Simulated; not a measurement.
## Molecular dynamics, with input and output: GaNH$_{4}$O (part 1 of 3)

The run: molecular dynamics of GaNH$_{4}$O. Method and program: RKS PBE0/def2-SVP.

It belongs to a series of runs on one base structure; here: dynamics from the highest image of the converged band. Figures and captions count atoms from 1; the log counts them from 0 in places.

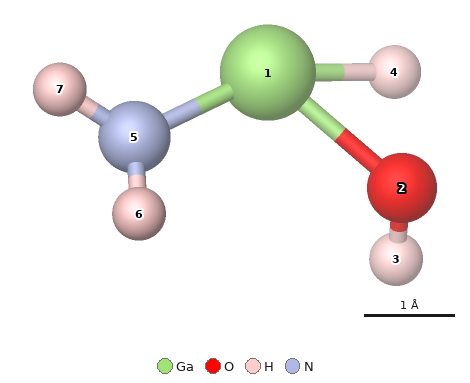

Figure 1. The starting structure (ball-and-stick view, seen at a tilt; atoms are numbered from 1 in the order of the input). Sticks mark near contacts. Bond lengths as drawn: Ga–H 1.62 Å, Ga–N 1.82 Å, Ga–O 1.98 Å, H–N 1.01 to 1.02 Å and H–O 0.97 Å.

The input
```yaml
crystal:
  periodic: [false, false, false]
  atoms:
    - { symbol: Ga, position_ang: [0.259761, 0.274861, -0.498866] }
    - { symbol: O, position_ang: [0.62986, 0.019869, 1.427518] }
    - { symbol: H, position_ang: [0.525831, -0.853425, 1.836839] }
    - { symbol: H, position_ang: [1.631156, 0.12095, 0.34667] }
    - { symbol: "N", position_ang: [-1.486748, -0.006293, -0.911673] }
    - { symbol: H, position_ang: [-2.199352, -0.012565, -0.187324] }
    - { symbol: H, position_ang: [-1.887709, 0.175203, -1.824763] }
basis:
  gaussian: { orbitals: def2-SVP }
hamiltonian:
  xc: pbe0
md:
  timestep: 0.5
  n_steps: 200
  ensemble: nve
  temperature: 100.0
  initial_velocities: maxwell_boltzmann
  seed: 9190
```

Command:
```bash
dft run input.yaml --threads 1 --pin off --max-ram 2048MiB --backend cpu --events-out ev --progress --plain --runs-dir out
```

What the program printed
```
Engine: dft, aarch64-unknown-linux-gnu
Functional definition: PBE0
  parameter a = 0.25
  parameter kappa = 0.804
  parameter beta = 0.06672455060314922
  exchange = (1 - a)*pbe_x(kappa = kappa, mu = beta*pi^2/3) + a*exact_x
  correlation = pbe_c(beta = beta)
857 factors; integrals over basis functions are off by at most 3.8e-4 eV
mean field evaluation 1: about -55947.7777 eV, gradient 7.5e1 eV
mean field evaluation 2: about -55906.0224 eV, gradient 1.5e2 eV
mean field evaluation 4: about -55957.9392 eV, gradient 1.7e1 eV
mean field evaluation 8: about -55958.5507 eV, gradient 3.8e-1 eV
mean field evaluation 16: about -55958.5511 eV, gradient 9.3e-6 eV
mean field -55958.55109918 eV, -2056.4388228266 hartree, gradient 9.3e-6 eV, S^2 0.000000; 0 other end points of the search recorded, 0 dependent functions left out
the calculation of the forces begins
reference -55958.55112606 eV, -2056.4388238144 hartree; 25, 25 occupied and 55, 55 virtual orbitals, 857 factors
md step     0: t =     0.00 fs  T =   100.0 K  F+E_penalty+E_count = -55958.55109918 eV  E_kin = 0.064630 eV  conserved = -55958.48646918 eV  (28 SCF iters)
these checks for a lower state are left out or cut short: starts, cluster_reference, orbital_swaps, neighbouring_geometries, increment
857 factors; integrals over basis functions are off by at most 3.9e-4 eV
mean field -55958.54890206 eV, -2056.4387420841 hartree, gradient 8.1e-5 eV, S^2 0.000000; 0 other end points of the search recorded, 0 dependent functions left out
the calculation of the forces begins
reference -55958.54892899 eV, -2056.4387430736 hartree; 25, 25 occupied and 55, 55 virtual orbitals, 857 factors
md step     1: t =     0.50 fs  T =    96.7 K  F+E_penalty+E_count = -55958.54890206 eV  E_kin = 0.062495 eV  conserved = -55958.48640674 eV  (27 SCF iters)
[... from here on the SCF iterations and repeated set-up lines of each step are left out, up to the last step ...]
md step     2: t =     1.00 fs  T =    88.2 K  F+E_penalty+E_count = -55958.54326528 eV  E_kin = 0.057003 eV  conserved = -55958.48626243 eV  (29 SCF iters)
md step     3: t =     1.50 fs  T =    77.8 K  F+E_penalty+E_count = -55958.53640239 eV  E_kin = 0.050300 eV  conserved = -55958.48610264 eV  (26 SCF iters)
md step     4: t =     2.00 fs  T =    69.3 K  F+E_penalty+E_count = -55958.53080487 eV  E_kin = 0.044816 eV  conserved = -55958.48598907 eV  (26 SCF iters)
md step     5: t =     2.50 fs  T =    65.4 K  F+E_penalty+E_count = -55958.52825316 eV  E_kin = 0.042291 eV  conserved = -55958.48596244 eV  (25 SCF iters)
md step     6: t =     3.00 fs  T =    66.7 K  F+E_penalty+E_count = -55958.52916520 eV  E_kin = 0.043135 eV  conserved = -55958.48603033 eV  (26 SCF iters)
md step     7: t =     3.50 fs  T =    71.7 K  F+E_penalty+E_count = -55958.53247558 eV  E_kin = 0.046310 eV  conserved = -55958.48616536 eV  (25 SCF iters)
md step     8: t =     4.00 fs  T =    77.0 K  F+E_penalty+E_count = -55958.53607431 eV  E_kin = 0.049762 eV  conserved = -55958.48631239 eV  (26 SCF iters)
md step     9: t =     4.50 fs  T =    79.3 K  F+E_penalty+E_count = -55958.53768188 eV  E_kin = 0.051276 eV  conserved = -55958.48640581 eV  (26 SCF iters)
md step    10: t =     5.00 fs  T =    76.6 K  F+E_penalty+E_count = -55958.53587557 eV  E_kin = 0.049480 eV  conserved = -55958.48639600 eV  (26 SCF iters)
md step    11: t =     5.50 fs  T =    69.0 K  F+E_penalty+E_count = -55958.53084635 eV  E_kin = 0.044569 eV  conserved = -55958.48627704 eV  (26 SCF iters)
md step    12: t =     6.00 fs  T =    59.4 K  F+E_penalty+E_count = -55958.52446600 eV  E_kin = 0.038367 eV  conserved = -55958.48609912 eV  (26 SCF iters)
md step    13: t =     6.50 fs  T =    51.9 K  F+E_penalty+E_count = -55958.51949594 eV  E_kin = 0.033546 eV  conserved = -55958.48594970 eV  (26 SCF iters)
md step    14: t =     7.00 fs  T =    50.0 K  F+E_penalty+E_count = -55958.51824232 eV  E_kin = 0.032336 eV  conserved = -55958.48590635 eV  (26 SCF iters)
md step    15: t =     7.50 fs  T =    54.8 K  F+E_penalty+E_count = -55958.52137671 eV  E_kin = 0.035388 eV  conserved = -55958.48598920 eV  (26 SCF iters)
md step    16: t =     8.00 fs  T =    64.2 K  F+E_penalty+E_count = -55958.52763111 eV  E_kin = 0.041483 eV  conserved = -55958.48614829 eV  (26 SCF iters)
md step    17: t =     8.50 fs  T =    74.7 K  F+E_penalty+E_count = -55958.53455565 eV  E_kin = 0.048260 eV  conserved = -55958.48629522 eV  (26 SCF iters)
md step    18: t =     9.00 fs  T =    82.8 K  F+E_penalty+E_count = -55958.53986703 eV  E_kin = 0.053512 eV  conserved = -55958.48635480 eV  (29 SCF iters)
md step    19: t =     9.50 fs  T =    87.1 K  F+E_penalty+E_count = -55958.54261480 eV  E_kin = 0.056314 eV  conserved = -55958.48630072 eV  (29 SCF iters)
md step    20: t =    10.00 fs  T =    88.9 K  F+E_penalty+E_count = -55958.54361154 eV  E_kin = 0.057452 eV  conserved = -55958.48615909 eV  (29 SCF iters)
md step    21: t =    10.50 fs  T =    91.4 K  F+E_penalty+E_count = -55958.54505093 eV  E_kin = 0.059063 eV  conserved = -55958.48598745 eV  (27 SCF iters)
md step    22: t =    11.00 fs  T =    98.7 K  F+E_penalty+E_count = -55958.54962166 eV  E_kin = 0.063773 eV  conserved = -55958.48584820 eV  (27 SCF iters)
md step    23: t =    11.50 fs  T =   114.1 K  F+E_penalty+E_count = -55958.55954358 eV  E_kin = 0.073763 eV  conserved = -55958.48578092 eV  (27 SCF iters)
md step    24: t =    12.00 fs  T =   139.4 K  F+E_penalty+E_count = -55958.57590600 eV  E_kin = 0.090108 eV  conserved = -55958.48579798 eV  (31 SCF iters)
md step    25: t =    12.50 fs  T =   174.2 K  F+E_penalty+E_count = -55958.59848530 eV  E_kin = 0.112609 eV  conserved = -55958.48587591 eV  (31 SCF iters)
md step    26: t =    13.00 fs  T =   216.8 K  F+E_penalty+E_count = -55958.62610706 eV  E_kin = 0.140138 eV  conserved = -55958.48596873 eV  (31 SCF iters)
md step    27: t =    13.50 fs  T =   265.2 K  F+E_penalty+E_count = -55958.65740567 eV  E_kin = 0.171388 eV  conserved = -55958.48601752 eV  (31 SCF iters)
md step    28: t =    14.00 fs  T =   318.4 K  F+E_penalty+E_count = -55958.69173276 eV  E_kin = 0.205753 eV  conserved = -55958.48597937 eV  (31 SCF iters)
md step    29: t =    14.50 fs  T =   377.5 K  F+E_penalty+E_count = -55958.72981745 eV  E_kin = 0.243968 eV  conserved = -55958.48584901 eV  (31 SCF iters)
md step    30: t =    15.00 fs  T =   445.9 K  F+E_penalty+E_count = -55958.77383630 eV  E_kin = 0.288169 eV  conserved = -55958.48566760 eV  (31 SCF iters)
md step    31: t =    15.50 fs  T =   528.0 K  F+E_penalty+E_count = -55958.82676919 eV  E_kin = 0.341261 eV  conserved = -55958.48550774 eV  (31 SCF iters)
md step    32: t =    16.00 fs  T =   628.0 K  F+E_penalty+E_count = -55958.89128373 eV  E_kin = 0.405845 eV  conserved = -55958.48543859 eV  (31 SCF iters)
md step    33: t =    16.50 fs  T =   747.6 K  F+E_penalty+E_count = -55958.96868210 eV  E_kin = 0.483192 eV  conserved = -55958.48549048 eV  (31 SCF iters)
md step    34: t =    17.00 fs  T =   886.3 K  F+E_penalty+E_count = -55959.05844424 eV  E_kin = 0.572803 eV  conserved = -55958.48564156 eV  (31 SCF iters)
md step    35: t =    17.50 fs  T =  1040.9 K  F+E_penalty+E_count = -55959.15856775 eV  E_kin = 0.672733 eV  conserved = -55958.48583460 eV  (30 SCF iters)
md step    36: t =    18.00 fs  T =  1207.5 K  F+E_penalty+E_count = -55959.26645120 eV  E_kin = 0.780439 eV  conserved = -55958.48601180 eV  (30 SCF iters)
md step    37: t =    18.50 fs  T =  1382.7 K  F+E_penalty+E_count = -55959.37978838 eV  E_kin = 0.893642 eV  conserved = -55958.48614607 eV  (30 SCF iters)
md step    38: t =    19.00 fs  T =  1563.9 K  F+E_penalty+E_count = -55959.49699735 eV  E_kin = 1.010747 eV  conserved = -55958.48625042 eV  (30 SCF iters)
md step    39: t =    19.50 fs  T =  1749.5 K  F+E_penalty+E_count = -55959.61703597 eV  E_kin = 1.130673 eV  conserved = -55958.48636255 eV  (30 SCF iters)
md step    40: t =    20.00 fs  T =  1937.6 K  F+E_penalty+E_count = -55959.73881481 eV  E_kin = 1.252293 eV  conserved = -55958.48652140 eV  (28 SCF iters)
md step    41: t =    20.50 fs  T =  2125.7 K  F+E_penalty+E_count = -55959.86056942 eV  E_kin = 1.373822 eV  conserved = -55958.48674728 eV  (30 SCF iters)
md step    42: t =    21.00 fs  T =  2309.3 K  F+E_penalty+E_count = -55959.97951472 eV  E_kin = 1.492484 eV  conserved = -55958.48703092 eV  (30 SCF iters)
md step    43: t =    21.50 fs  T =  2482.8 K  F+E_penalty+E_count = -55960.09195641 eV  E_kin = 1.604621 eV  conserved = -55958.48733566 eV  (27 SCF iters)
md step    44: t =    22.00 fs  T =  2640.0 K  F+E_penalty+E_count = -55960.19382973 eV  E_kin = 1.706217 eV  conserved = -55958.48761307 eV  (26 SCF iters)
md step    45: t =    22.50 fs  T =  2775.2 K  F+E_penalty+E_count = -55960.28145321 eV  E_kin = 1.793638 eV  conserved = -55958.48781487 eV  (27 SCF iters)
md step    46: t =    23.00 fs  T =  2884.6 K  F+E_penalty+E_count = -55960.35224422 eV  E_kin = 1.864328 eV  conserved = -55958.48791643 eV  (26 SCF iters)
md step    47: t =    23.50 fs  T =  2966.4 K  F+E_penalty+E_count = -55960.40512587 eV  E_kin = 1.917210 eV  conserved = -55958.48791593 eV  (26 SCF iters)
md step    48: t =    24.00 fs  T =  3021.4 K  F+E_penalty+E_count = -55960.44056529 eV  E_kin = 1.952734 eV  conserved = -55958.48783137 eV  (27 SCF iters)
md step    49: t =    24.50 fs  T =  3052.2 K  F+E_penalty+E_count = -55960.46029962 eV  E_kin = 1.972605 eV  conserved = -55958.48769412 eV  (26 SCF iters)
md step    50: t =    25.00 fs  T =  3062.5 K  F+E_penalty+E_count = -55960.46684632 eV  E_kin = 1.979304 eV  conserved = -55958.48754266 eV  (24 SCF iters)
md step    51: t =    25.50 fs  T =  3056.6 K  F+E_penalty+E_count = -55960.46289764 eV  E_kin = 1.975484 eV  conserved = -55958.48741396 eV  (24 SCF iters)
md step    52: t =    26.00 fs  T =  3037.9 K  F+E_penalty+E_count = -55960.45074620 eV  E_kin = 1.963418 eV  conserved = -55958.48732837 eV  (25 SCF iters)
md step    53: t =    26.50 fs  T =  3009.0 K  F+E_penalty+E_count = -55960.43196892 eV  E_kin = 1.944690 eV  conserved = -55958.48727936 eV  (26 SCF iters)
md step    54: t =    27.00 fs  T =  2971.2 K  F+E_penalty+E_count = -55960.40752690 eV  E_kin = 1.920289 eV  conserved = -55958.48723759 eV  (26 SCF iters)
md step    55: t =    27.50 fs  T =  2925.9 K  F+E_penalty+E_count = -55960.37820188 eV  E_kin = 1.891028 eV  conserved = -55958.48717379 eV  (26 SCF iters)
md step    56: t =    28.00 fs  T =  2874.8 K  F+E_penalty+E_count = -55960.34504864 eV  E_kin = 1.857973 eV  conserved = -55958.48707582 eV  (25 SCF iters)
md step    57: t =    28.50 fs  T =  2820.1 K  F+E_penalty+E_count = -55960.30957429 eV  E_kin = 1.822618 eV  conserved = -55958.48695666 eV  (25 SCF iters)
md step    58: t =    29.00 fs  T =  2764.5 K  F+E_penalty+E_count = -55960.27355685 eV  E_kin = 1.786715 eV  conserved = -55958.48684145 eV  (25 SCF iters)
md step    59: t =    29.50 fs  T =  2710.7 K  F+E_penalty+E_count = -55960.23866468 eV  E_kin = 1.751910 eV  conserved = -55958.48675447 eV  (25 SCF iters)
md step    60: t =    30.00 fs  T =  2660.4 K  F+E_penalty+E_count = -55960.20609688 eV  E_kin = 1.719390 eV  conserved = -55958.48670678 eV  (25 SCF iters)
md step    61: t =    30.50 fs  T =  2614.4 K  F+E_penalty+E_count = -55960.17640415 eV  E_kin = 1.689705 eV  conserved = -55958.48669913 eV  (25 SCF iters)
md step    62: t =    31.00 fs  T =  2572.7 K  F+E_penalty+E_count = -55960.14948350 eV  E_kin = 1.662756 eV  conserved = -55958.48672757 eV  (27 SCF iters)
md step    63: t =    31.50 fs  T =  2534.2 K  F+E_penalty+E_count = -55960.12465979 eV  E_kin = 1.637872 eV  conserved = -55958.48678810 eV  (26 SCF iters)
md step    64: t =    32.00 fs  T =  2497.2 K  F+E_penalty+E_count = -55960.10078771 eV  E_kin = 1.613914 eV  conserved = -55958.48687373 eV  (26 SCF iters)
md step    65: t =    32.50 fs  T =  2459.3 K  F+E_penalty+E_count = -55960.07641201 eV  E_kin = 1.589445 eV  conserved = -55958.48696691 eV  (26 SCF iters)
md step    66: t =    33.00 fs  T =  2418.4 K  F+E_penalty+E_count = -55960.05007654 eV  E_kin = 1.563038 eV  conserved = -55958.48703814 eV  (25 SCF iters)
md step    67: t =    33.50 fs  T =  2373.0 K  F+E_penalty+E_count = -55960.02075659 eV  E_kin = 1.533690 eV  conserved = -55958.48706693 eV  (25 SCF iters)
md step    68: t =    34.00 fs  T =  2322.6 K  F+E_penalty+E_count = -55959.98814548 eV  E_kin = 1.501085 eV  conserved = -55958.48706030 eV  (26 SCF iters)
md step    69: t =    34.50 fs  T =  2267.4 K  F+E_penalty+E_count = -55959.95250449 eV  E_kin = 1.465447 eV  conserved = -55958.48705786 eV  (26 SCF iters)
md step    70: t =    35.00 fs  T =  2207.8 K  F+E_penalty+E_count = -55959.91403711 eV  E_kin = 1.426930 eV  conserved = -55958.48710703 eV  (26 SCF iters)
md step    71: t =    35.50 fs  T =  2142.9 K  F+E_penalty+E_count = -55959.87215612 eV  E_kin = 1.384927 eV  conserved = -55958.48722913 eV  (26 SCF iters)
md step    72: t =    36.00 fs  T =  2069.9 K  F+E_penalty+E_count = -55959.82514991 eV  E_kin = 1.337748 eV  conserved = -55958.48740162 eV  (26 SCF iters)
md step    73: t =    36.50 fs  T =  1985.0 K  F+E_penalty+E_count = -55959.77050483 eV  E_kin = 1.282934 eV  conserved = -55958.48757119 eV  (26 SCF iters)
md step    74: t =    37.00 fs  T =  1884.6 K  F+E_penalty+E_count = -55959.70570591 eV  E_kin = 1.218024 eV  conserved = -55958.48768152 eV  (26 SCF iters)
md step    75: t =    37.50 fs  T =  1766.1 K  F+E_penalty+E_count = -55959.62909978 eV  E_kin = 1.141405 eV  conserved = -55958.48769463 eV  (26 SCF iters)
md step    76: t =    38.00 fs  T =  1629.1 K  F+E_penalty+E_count = -55959.54050079 eV  E_kin = 1.052908 eV  conserved = -55958.48759264 eV  (25 SCF iters)
md step    77: t =    38.50 fs  T =  1476.3 K  F+E_penalty+E_count = -55959.44149486 eV  E_kin = 0.954122 eV  conserved = -55958.48737265 eV  (26 SCF iters)
md step    78: t =    39.00 fs  T =  1312.8 K  F+E_penalty+E_count = -55959.33552185 eV  E_kin = 0.848483 eV  conserved = -55958.48703900 eV  (26 SCF iters)
md step    79: t =    39.50 fs  T =  1146.8 K  F+E_penalty+E_count = -55959.22779199 eV  E_kin = 0.741181 eV  conserved = -55958.48661080 eV  (26 SCF iters)
md step    80: t =    40.00 fs  T =   988.5 K  F+E_penalty+E_count = -55959.12496733 eV  E_kin = 0.638839 eV  conserved = -55958.48612848 eV  (26 SCF iters)
md step    81: t =    40.50 fs  T =   849.2 K  F+E_penalty+E_count = -55959.03450674 eV  E_kin = 0.548849 eV  conserved = -55958.48565802 eV  (26 SCF iters)
md step    82: t =    41.00 fs  T =   740.2 K  F+E_penalty+E_count = -55958.96364037 eV  E_kin = 0.478362 eV  conserved = -55958.48527809 eV  (26 SCF iters)
md step    83: t =    41.50 fs  T =   670.1 K  F+E_penalty+E_count = -55958.91816982 eV  E_kin = 0.433115 eV  conserved = -55958.48505444 eV  (28 SCF iters)
md step    84: t =    42.00 fs  T =   644.4 K  F+E_penalty+E_count = -55958.90147409 eV  E_kin = 0.416458 eV  conserved = -55958.48501586 eV  (26 SCF iters)
md step    85: t =    42.50 fs  T =   663.6 K  F+E_penalty+E_count = -55958.91406265 eV  E_kin = 0.428912 eV  conserved = -55958.48515109 eV  (26 SCF iters)
md step    86: t =    43.00 fs  T =   724.6 K  F+E_penalty+E_count = -55958.95374296 eV  E_kin = 0.468321 eV  conserved = -55958.48542168 eV  (26 SCF iters)
md step    87: t =    43.50 fs  T =   820.7 K  F+E_penalty+E_count = -55959.01619578 eV  E_kin = 0.530410 eV  conserved = -55958.48578558 eV  (25 SCF iters)
md step    88: t =    44.00 fs  T =   942.9 K  F+E_penalty+E_count = -55959.09563279 eV  E_kin = 0.609426 eV  conserved = -55958.48620671 eV  (25 SCF iters)
md step    89: t =    44.50 fs  T =  1081.1 K  F+E_penalty+E_count = -55959.18536632 eV  E_kin = 0.698714 eV  conserved = -55958.48665197 eV  (25 SCF iters)
md step    90: t =    45.00 fs  T =  1224.3 K  F+E_penalty+E_count = -55959.27834003 eV  E_kin = 0.791259 eV  conserved = -55958.48708058 eV  (25 SCF iters)
md step    91: t =    45.50 fs  T =  1362.1 K  F+E_penalty+E_count = -55959.36776967 eV  E_kin = 0.880328 eV  conserved = -55958.48744156 eV  (26 SCF iters)
md step    92: t =    46.00 fs  T =  1485.8 K  F+E_penalty+E_count = -55959.44792761 eV  E_kin = 0.960242 eV  conserved = -55958.48768539 eV  (25 SCF iters)
md step    93: t =    46.50 fs  T =  1589.2 K  F+E_penalty+E_count = -55959.51489912 eV  E_kin = 1.027117 eV  conserved = -55958.48778222 eV  (25 SCF iters)
md step    94: t =    47.00 fs  T =  1670.0 K  F+E_penalty+E_count = -55959.56704664 eV  E_kin = 1.079314 eV  conserved = -55958.48773239 eV  (26 SCF iters)
md step    95: t =    47.50 fs  T =  1729.0 K  F+E_penalty+E_count = -55959.60502816 eV  E_kin = 1.117467 eV  conserved = -55958.48756134 eV  (27 SCF iters)
md step    96: t =    48.00 fs  T =  1770.2 K  F+E_penalty+E_count = -55959.63139000 eV  E_kin = 1.144074 eV  conserved = -55958.48731621 eV  (25 SCF iters)
md step    97: t =    48.50 fs  T =  1799.1 K  F+E_penalty+E_count = -55959.64983352 eV  E_kin = 1.162779 eV  conserved = -55958.48705427 eV  (25 SCF iters)
md step    98: t =    49.00 fs  T =  1821.9 K  F+E_penalty+E_count = -55959.66432131 eV  E_kin = 1.177489 eV  conserved = -55958.48683250 eV  (25 SCF iters)
md step    99: t =    49.50 fs  T =  1843.6 K  F+E_penalty+E_count = -55959.67818909 eV  E_kin = 1.191495 eV  conserved = -55958.48669387 eV  (25 SCF iters)
md step   100: t =    50.00 fs  T =  1867.3 K  F+E_penalty+E_count = -55959.69348822 eV  E_kin = 1.206838 eV  conserved = -55958.48664993 eV  (26 SCF iters)
md step   101: t =    50.50 fs  T =  1894.1 K  F+E_penalty+E_count = -55959.71082077 eV  E_kin = 1.224149 eV  conserved = -55958.48667181 eV  (25 SCF iters)
md step   102: t =    51.00 fs  T =  1923.4 K  F+E_penalty+E_count = -55959.72979159 eV  E_kin = 1.243091 eV  conserved = -55958.48670084 eV  (26 SCF iters)
md step   103: t =    51.50 fs  T =  1954.5 K  F+E_penalty+E_count = -55959.74990382 eV  E_kin = 1.263225 eV  conserved = -55958.48667836 eV  (25 SCF iters)
md step   104: t =    52.00 fs  T =  1988.0 K  F+E_penalty+E_count = -55959.77145148 eV  E_kin = 1.284874 eV  conserved = -55958.48657785 eV  (25 SCF iters)
md step   105: t =    52.50 fs  T =  2026.1 K  F+E_penalty+E_count = -55959.79592014 eV  E_kin = 1.309498 eV  conserved = -55958.48642226 eV  (28 SCF iters)
md step   106: t =    53.00 fs  T =  2072.3 K  F+E_penalty+E_count = -55959.82563327 eV  E_kin = 1.339358 eV  conserved = -55958.48627574 eV  (26 SCF iters)
md step   107: t =    53.50 fs  T =  2129.9 K  F+E_penalty+E_count = -55959.86277727 eV  E_kin = 1.376566 eV  conserved = -55958.48621136 eV  (25 SCF iters)
```

Run time: the PBE0/def2-SVP dynamics run behind this (7 atoms in its input) took 10 min (wall time) on one thread of Arm Neoverse V1, with a peak memory of 0.15 GiB. The host was shared with other jobs. The program was a development build.
